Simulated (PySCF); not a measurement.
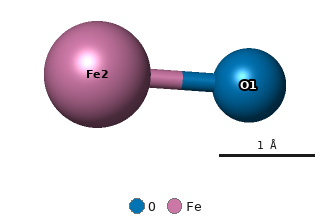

The structure as given in the input (ball-and-stick view, seen at a tilt; atoms are numbered from 1 in the order of the input). Sticks mark near contacts. Bond lengths as drawn: Fe–O 1.62 Å.

## Single-point calculation, with input and output: FeO (charge +1)

FeO, charge +1, multiplicity 6, computed with UKS PBE-D4/def2-SVP (PySCF 2.14.0).

The geometry comes from this level: PBE0-D4/def2-TZVPP.

Input
```python
import json, numpy as np
from pyscf import gto, scf, dft, mp, cc, lib
mol = gto.M(atom="""
O      0.000000     0.000000    -0.011019
Fe    -0.000000    -0.000000     1.610723
""", basis='def2-SVP', charge=1, spin=5, verbose=3, max_memory=4000)
def mean_field(mol):
    mf = dft.UKS(mol, xc='pbe')
    mf.grids.level = 3
    mf.disp = "d4"
    mf.conv_tol = 1e-9; mf.chkfile = None; mf.max_cycle = 100
    return mf
last = {}
def solved(mol):
    mf = mean_field(mol); mf.kernel(last.get('dm'))
    if not mf.converged: mf = mf.newton().run(mf.mo_coeff, mf.mo_occ).undo_soscf()
    for _ in range(2 if mol.verbose or not last else 0):   # follow an internal instability downhill
        mo, _, stable, _ = mf.stability(return_status=True)
        if stable: break
        mf.kernel(mf.make_rdm1(mo, mf.mo_occ))
        if not mf.converged: mf = mf.newton().run(mf.mo_coeff, mf.mo_occ).undo_soscf()
    assert mf.converged
    last['dm'] = mf.make_rdm1()
    return mf
out = {}
def energy(mol, gradient=False):
    mf = out['mf'] = solved(mol)
    e = mf.e_tot
    out.update(e=e, ref=mf.e_tot)
    if not gradient: return e
    return e, mf.nuc_grad_method().kernel()
print('Total energy: %.8f Eh' % energy(mol))
mf = out.pop('mf')
out['s2'] = mf.spin_square()[0]
out['dipole'] = mf.dip_moment(unit='Debye').tolist()
out['x'] = mol.atom_coords(unit='angstrom').tolist()
json.dump(out, open('result.json', 'w'))
```

Run on 2 threads of Intel Xeon @ 2.50GHz (Skylake/Cascade Lake), 12 GiB of memory available, shared host.

Run as:
```bash
OMP_NUM_THREADS=2 python input.py
```

The program's output
```
WARN: HOMO 0.241813615866482 >= LUMO -0.0118482490188425
WARN: HOMO -1.00057742037922 >= LUMO -4.0940512710029
WARN: HOMO -1.26982039986943 >= LUMO -1.49347858650837
WARN: HOMO -0.710796953334643 >= LUMO -1.07784582208565
WARN: HOMO -0.659302437116615 >= LUMO -1.08811793271763
WARN: HOMO -0.637661843470663 >= LUMO -1.04362967057869
WARN: HOMO -0.635764168264373 >= LUMO -1.04191989075506
WARN: HOMO -0.674792725064215 >= LUMO -1.03971086521452
WARN: HOMO -0.653222252243317 >= LUMO -1.01576961590825
WARN: HOMO 0.0350605378539592 >= LUMO -0.192810819319456
WARN: HOMO -0.680295874977016 >= LUMO -0.794848316221383
WARN: HOMO -0.571171117780048 >= LUMO -0.653063453470646
WARN: HOMO -0.586710466866985 >= LUMO -0.683642319431534
WARN: HOMO -0.585385348970734 >= LUMO -0.663083489617981
WARN: HOMO -0.589583318282689 >= LUMO -0.664748573687061
WARN: HOMO -0.548354351161161 >= LUMO -0.628370996279971
WARN: HOMO -0.538022897406558 >= LUMO -0.618416186537472
SCF not converged.
SCF energy = -1338.03797365462 after 100 cycles  <S^2> = 8.7563318  2S+1 = 6.0021102
converged SCF energy = -1338.03797367443  <S^2> = 8.7563324  2S+1 = 6.0021104
<class 'pyscf.dft.uks.UKS'> wavefunction is stable in the internal stability analysis
Total energy: -1338.03797367 Eh
WARN: System has nonzero charge 1; the dipole moment is origin-dependent.
Location of origin: [0. 0. 0.]
Dipole moment(X, Y, Z, Debye):  0.00000, -0.00000, 10.43302
```

Summary

| quantity | value |
| --- | --- |
| outcome | converged |
| total energy | −36409.8681 eV |
| ⟨S²⟩ | 8.756 |
| SCF solution under orbital rotations | stable |
| wall time | 10 s (CPU time 23 s) |
| peak memory | 1.4 GiB |
